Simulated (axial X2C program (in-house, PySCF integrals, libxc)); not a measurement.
Run report: FrCr, relativistic diatomic calculation

- system: FrCr, single determinant with Ω = 5/2. The distance is the PBE0 minimum at charge 0.
- method: expectation values, HF and Kohn-Sham, two-component X2C with atomic mean-field Coulomb and Gaunt terms, Fr dyall-cv3z, Cr dyall-cv3z (cores contracted) (axial X2C program (in-house, PySCF integrals, libxc))

**The input**
```
{"zs": [87, 24], "q": 0, "bas": ["dyall-cv3z", "dyall-cv3z"], "r0": 3.45, "levels": ["PBE0", "HF", "LDA", "BHandHLYP", "PBE50"], "nst": 2}
```

The line is the task of a batch: nuclear charges, charge, bases, the levels to run, a first guess of the distance and further settings. This report covers the levels named above. The log is that of the reference distance, started from orbitals converged before.

The run was one of a batch that the task file lists, launched with:
```bash
python <driver script> task.json out
```

**Log**
```
two-component X2C + atomic mean field  PBE0
basis functions 289  fitting functions 1535  grid points 5808
iter        total energy     max residual
   1     -25330.972741649     7.64e-05
   2     -25330.972741650     5.99e-06
converged
one-electron -35105.10333803  Coulomb 9980.19865296  exact exchange -120.08205539  xc functional -367.84511020  nuclear repulsion 307.09338977  atomic mean-field constant -25.23428076
```

**Expectation values by level of theory**

```
                                             quantity    PBE0       HF     LDA  BHandHLYP   PBE50
effective field for an electron dipole moment (GV/cm)   −4.63     5.84  −0.903      −1.08   −6.86
           field gradient at the first nucleus (a.u.)  −0.520  −0.0962  −0.718     −0.606  −0.430
          field gradient at the second nucleus (a.u.)  0.0324   0.0357  0.0925     0.0445  0.0145
                           A∥/gI, first nucleus (MHz)    −971    −1390    −762       −672   −1050
                          A∥/gI, second nucleus (MHz)     227      242     260        153     206
```

Each column comes from one determinant, in a basis with contracted cores. The levels disagree widely: the effective field runs from −6.86 to 5.84 GV/cm, A∥/gI at the first nucleus runs from −1390 to −672 MHz and the field gradient at the first nucleus runs from −0.718 to −0.0962 a.u. They may not all have settled in the same state, and these values aren't reliable properties of the molecule.

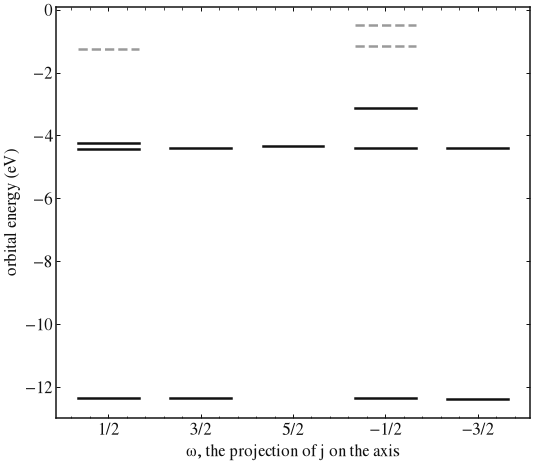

**Figure 1.** Orbital energies (PBE0) near the frontier at 3.60 Å, filled (solid) and empty (dashed). The highest filled spinor (−1/2; 55 % Fr s, 36 % Cr s) lies at −3.11 eV, the lowest empty one (1/2; 57 % Fr s, 24 % Cr p) at −1.26 eV.

**Results in brief**

- outcome: converged; the levels of theory disagree widely
- hardware: 1 thread of Arm Neoverse N1, 98 GiB of memory available, shared host
- wall time: 20 s
- peak memory: 0.74 GiB
